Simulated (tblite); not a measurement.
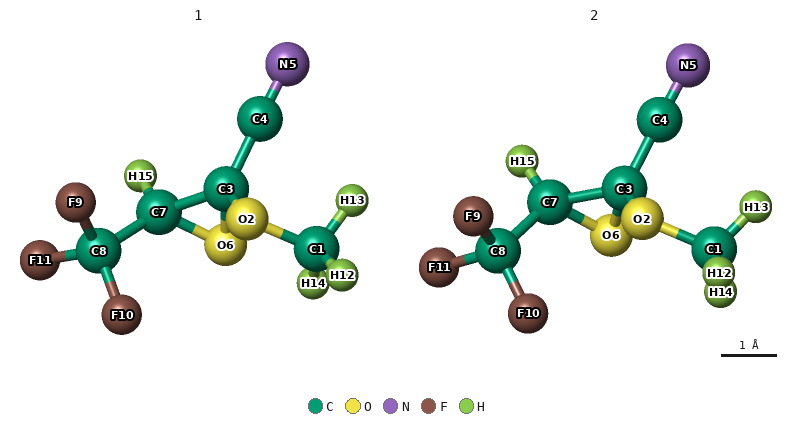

Two geometries of C5H4F3NO2, drawn at one scale. One is the start of a relaxation, the other its converged end. A ball-and-stick model, seen at a tilt.

Method: tblite, GFN2-xTB geometry optimisation, gas phase. 

Which of the two is the end point?

Structure 2 is the relaxed one. After 64 geometry steps the energy has fallen by 74.5 kJ/mol. The largest move after the best rigid fit is that of H15, 0.44 Å. By element the largest moves are H 0.44 Å, O 0.40 Å, F 0.29 Å, C 0.22 Å, N 0.18 Å. Among the contacts that change: C8–F10 1.386 → 1.327 Å, C8–F9 1.398 → 1.340 Å, O2–C3 1.419 → 1.364 Å, C7–H15 1.135 → 1.087 Å. Bond angles that change, for instance: C1–O2–C3 102.9° → 114.4°, O2–C3–O6 109.6° → 118.7°, O2–C1–H12 113.9° → 105.2°.

Timing: the GFN2-xTB geometry optimisation behind this (15 atoms in its input) needed 0.33 s on one thread of Arm Neoverse V2, with a peak memory of 0.18 GiB. The host was shared, so the time is rough.
